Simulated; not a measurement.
# Barriers and T(E) in SiC/AlN/ZrN, part 2 of 6

Aim: where the metal's Fermi level sits in the semiconductor's gap in SiC/AlN/ZrN, and what the stack passes. The semiconductor is SiC zinc blende(111), undoped, with its far face capped by hydrogen, and the metal is ZrN rock salt(111), with AlN zinc blende(111) between them (whole bilayers). After relaxation the nearest pair at the metal is Zr–Al at 3.25 Å, at a slant. The common net has a side of 3.097 Å, which strains the semiconductor by +0.0 %, the layer between by -0.5 % and the metal by -4.8 %, against typed lattice constants near PBE's. The first steps treat the bulk crystals alone.

PBE DFT, plane waves, PAW files (the session's first sound run).

So far. Step 2 (Layer spacing of the electrode, electrode SiC zinc …): Little changed from the start: no atom moved by 0.005 Å and no cell edge by 0.1 %.

**3. Layer spacing of the electrode, electrode ZrN rock salt(111)**

System of this step: ZrN. It takes space group R-3m (No. 166, trigonal). Conventional cell: a = 3.097 Å, b = 3.097 Å, c = 8.234 Å, α = 90.00°, β = 90.00°, γ = 120.00°. Zr has 6 N at 2.25 Å nearest. Nearest to N lie 6 Zr at 2.25 Å. Farther neighbours and most contacts between anions are not listed.

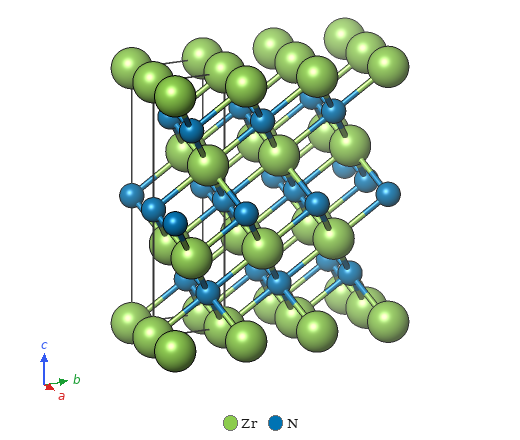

The cell of this step (zirconium green, nitrogen blue). Bonds to atoms that aren't drawn are left out. 2×3×1 cells are drawn. Some periodic images of atoms are drawn too.

The electrode is held to the junction's net and relaxed along the normal; its spacing is used for the ideal lead layers.

File input.yaml:

```yaml
crystal:
  lattice:
    - [3.097, 0.0, 0.0]
    - [-1.5485, 2.6820806755, 0.0]
    - [0.0, 0.0, 8.2343885018]
  atoms:
    - { symbol: Zr, position: [0.0, 0.0, 0.0] }
    - { symbol: "N", position: [0.3333333333, 0.6666666667, 0.1666666667] }
    - { symbol: Zr, position: [0.6666666667, 0.3333333333, 0.3333333333] }
    - { symbol: "N", position: [0.0, 0.0, 0.5] }
    - { symbol: Zr, position: [0.3333333333, 0.6666666667, 0.6666666667] }
    - { symbol: "N", position: [0.6666666667, 0.3333333333, 0.8333333333] }
kpoints:
  mp_grid: { grid: [12, 12, 4] }
scf:
  occupations: { method: fermi_dirac, width: 0.1 }
  max_iter: 150
hamiltonian:
  xc: pbe
relax:
  f_tol: 0.01
  max_steps: 40
  cell: { fix: [a, b, angles] }
```

On the command line:

```sh
dft run input.yaml --threads 4 --pin off --max-ram 16384MiB --backend cpu --events-out ev --progress --plain --runs-dir out
```

Numbers of over 12 decimals in the logs are rounded to 6 here.

The log of the run:

```text
[...]
Crystal: 6 atoms, lattice volume = 68.398 Å³
Basis set: ecut = 420 eV, 1359 PW (Γ), exchange–correlation on 48×48×120 points (8 copies of the dense FFT grid, shifted against one another)
Bands: 32, of which v1, the nominal top of the filled ones, is band 26 counted from 1 (25 counted from 0)
Symmetry: 36 space group operations
[...]
k-points: 69 of 576
[...]
SCF iter   1: F=—  HF=-13713.484180 eV  |F-HF|=—  |Δ(HF+E_count)|=         —  Δρ=2.16e-3  dr2=2.90e-3  ethr=1.77e-3  ⟨swp⟩=4.7  Hψ=8610  notcnv=0
[...]
SCF iter   6: F=-13713.482065 eV  HF=-13713.482065 eV  |F-HF|=2.47e-9  |Δ(HF+E_count)|=  7.51e-10  Δρ=3.72e-6  dr2=5.88e-9  ethr=1.96e-10  ⟨swp⟩=4.0  Hψ=6940  notcnv=0
SCF 1 converged in 6 iterations: F = -13713.482065 eV  dr2 = 5.88e-9
[...]
relax step   1: F+E_penalty+E_count = -13713.48206537 eV  Δ(F+E_penalty+E_count) = +0.000e0 eV  max|allowed force component| = 1.794e-27 eV/Å  Δτ_max = 0.0000 Å  P = +17.549 GPa  Ω = 68.398 Å³  fix = [a, b, alpha, beta, gamma]  reactions: a +25.151, b +25.151 GPa  (6 SCF iters, dr2 threshold 1.00e-7 eV, accepted)
Crystal: 6 atoms, lattice volume = 68.960 Å³
[...]
SCF iter   5: F=-13713.481578 eV  HF=-13713.481578 eV  |F-HF|=3.00e-9  |Δ(HF+E_count)|=   3.73e-8  Δρ=5.45e-6  dr2=1.48e-8  ethr=1.18e-9  ⟨swp⟩=4.0  Hψ=6645  notcnv=0
SCF 2 converged in 5 iterations: F = -13713.481578 eV  dr2 = 1.48e-8
relax step   2: F+E_penalty+E_count = -13713.48157816 eV  Δ(F+E_penalty+E_count) = +4.872e-4 eV  max|allowed force component| = 2.725e-27 eV/Å  Δτ_max = 0.0000 Å  P = +14.947 GPa  Ω = 68.960 Å³  energy of the carried Pulay correction = -1.312e-3 eV  fix = [a, b, alpha, beta, gamma]  reactions: a +23.347, b +23.347 GPa  (5 SCF iters, dr2 threshold 6.00e-7 eV, accepted)
Crystal: 6 atoms, lattice volume = 68.712 Å³
[...]
SCF iter   4: F=-13713.483606 eV  HF=-13713.483606 eV  |F-HF|=1.03e-8  |Δ(HF+E_count)|=   2.51e-6  Δρ=1.54e-5  dr2=1.24e-7  ethr=1.18e-9  ⟨swp⟩=2.9  Hψ=8954  notcnv=0
SCF 3 converged in 4 iterations: F = -13713.483606 eV  dr2 = 1.24e-7
relax step   3: F+E_penalty+E_count = -13713.48360564 eV  Δ(F+E_penalty+E_count) = -2.027e-3 eV  max|allowed force component| = 1.503e-25 eV/Å  Δτ_max = 0.0000 Å  P = +16.082 GPa  Ω = 68.712 Å³  energy of the carried Pulay correction = -7.342e-4 eV  fix = [a, b, alpha, beta, gamma]  reactions: a +24.131, b +24.131 GPa  (4 SCF iters, dr2 threshold 6.00e-7 eV, accepted)
[...]
SCF iter   5: F=-13713.484446 eV  HF=-13713.484446 eV  |F-HF|=0.00e0  |Δ(HF+E_count)|=  1.73e-10  Δρ=1.30e-7  dr2=3.25e-12  ethr=1.00e-12  ⟨swp⟩=3.0  Hψ=9615  notcnv=0
SCF 4 converged in 5 iterations: F = -13713.484446 eV  dr2 = 3.25e-12
relax step   4: F+E_penalty+E_count = -13713.48444597 eV  Δ(F+E_penalty+E_count) = -8.403e-4 eV  max|allowed force component| = 2.497e-28 eV/Å  Δτ_max = 0.0000 Å  P = +16.098 GPa  Ω = 68.712 Å³  fix = [a, b, alpha, beta, gamma]  reactions: a +24.139, b +24.139 GPa  stress off target by 1.54e-2 GPa on what of the cell is left free  SCF on the basis re-selected at this cell (its energy is not comparable with the rows above)  (5 SCF iters)
basis re-selected at this cell: Δ(F+E_penalty+E_count) = -8.403e-4 eV, ΔP = +0.016 GPa vs the last step (what re-selecting the basis moved, of the pressure what is left beyond the Pulay correction that the steps carried, after the strain that the cell walked since its last selection, with what the two solves' SCF thresholds leave and, on support functions, any second-order correction that the steps lacked; it is no m [...]
SCF converged after 5 iterations
Free energy (F): -13713.484446 eV
[...]
Internal energy: -13713.427587 eV  (E = F + TS)
E sigma→0 (E₀):  -13713.456016 eV
Entropy (-TS):   -0.056859 eV (-9.477 meV/atom)
Fermi energy:    18.584421 eV
[...]
--- Stress (GPa, compression-positive) ---
       24.139230      -0.000000       0.000000
       -0.000000      24.139230       0.000000
        0.000000       0.000000       0.015448
  P = ⅓ Tr σ = 16.0980 GPa (160.980 kbar)
--- Relaxed structure (3 steps of the walk, 3 accepted, 1 SCFs on fresh bases) ---
[...]
cell:  # Å, volume = 68.7118 Å³
    - [3.097000, 0, 0]
    - [-1.548500, 2.682081, 0]
    - [0, 0, 8.272144]
  atoms:
    - { symbol: Zr, position: [0, 0, 0] }
    - { symbol: N, position: [0.333333, 0.666667, 0.166667] }
    - { symbol: Zr, position: [0.666667, 0.333333, 0.333333] }
    - { symbol: N, position: [0, 0, 0.5] }
    - { symbol: Zr, position: [0.333333, 0.666667, 0.666667] }
    - { symbol: N, position: [0.666667, 0.333333, 0.833333] }
```

The job ended after 5.7 s (4 threads of Arm Neoverse V2, shared host; peak memory 0.46 GiB).

This run has no spin polarisation although its electron count is odd.

Relaxation path:

| step | energy less that of the first step (eV) | largest force component (eV/Å) | pressure (GPa) | volume (Å³) |
| --- | --- | --- | --- | --- |
| 1 | 0.0000 | 0.0000 | 17.55 | 68.40 |
| 2 | 0.0005 | 0.0000 | 14.95 | 68.96 |
| 3 | -0.0015 | 0.0000 | 16.08 | 68.71 |
| 4* | -0.0024 | 0.0000 | 16.10 | 68.71 |

Relaxation steps marked * repeat the geometry before them on a plane-wave basis chosen anew for their cell, so energy and pressure can jump there.

The run keeps the 36 symmetry operations that it works with, so distortions that break them were not tested.

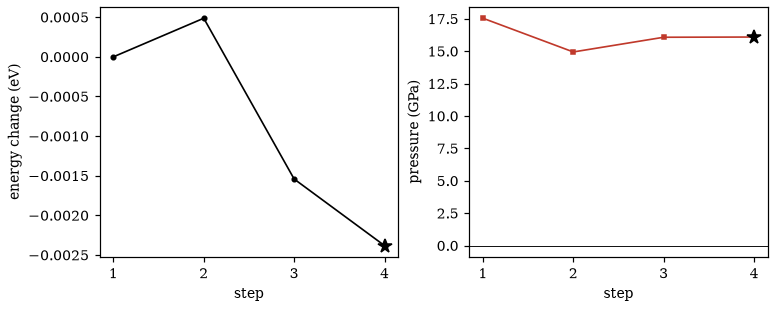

Energy and pressure along the relaxation. Stars mark steps on a basis chosen anew.

| conventional cell, symmetrised | before | after | change |
| --- | --- | --- | --- |
| a (Å) | 3.097 | 3.097 | -0.0 % |
| b (Å) | 3.097 | 3.097 | -0.0 % |
| c (Å) | 8.234 | 8.272 | +0.5 % |
| volume (Å³/atom) | 11.40 | 11.45 | +0.5 % |

Final coordinates:

```cif
data_structure
_symmetry_space_group_name_H-M 'P 1'
_symmetry_Int_Tables_number 1
_cell_length_a 3.0970
_cell_length_b 3.0970
_cell_length_c 8.2721
_cell_angle_alpha 90.000
_cell_angle_beta 90.000
_cell_angle_gamma 120.000
_cell_volume 68.71
loop_
_atom_site_label
_atom_site_type_symbol
_atom_site_fract_x
_atom_site_fract_y
_atom_site_fract_z
_atom_site_occupancy
Zr1 Zr 0.00000 0.00000 0.00000 1
N2 N 0.33333 0.66667 0.16667 1
Zr3 Zr 0.66667 0.33333 0.33333 1
N4 N 0.00000 0.00000 0.50000 1
Zr5 Zr 0.33333 0.66667 0.66667 1
N6 N 0.66667 0.33333 0.83333 1
```

This step gave:

```
free energy  : -13713.4844 eV
Fermi energy : 18.58 eV
pressure     : 16.10 GPa
```

(Part 2 of 6 ends here.)

[Logs are printed without paths, hosts, clocks, repeated set-up lines and the standing remarks that a program may print on its own settings, such as how far it seeks lower states.]

[Hosts, paths, dates, database ids (printed as entryN), source tags and the programs' standing remarks are cut or masked in the printed files.]
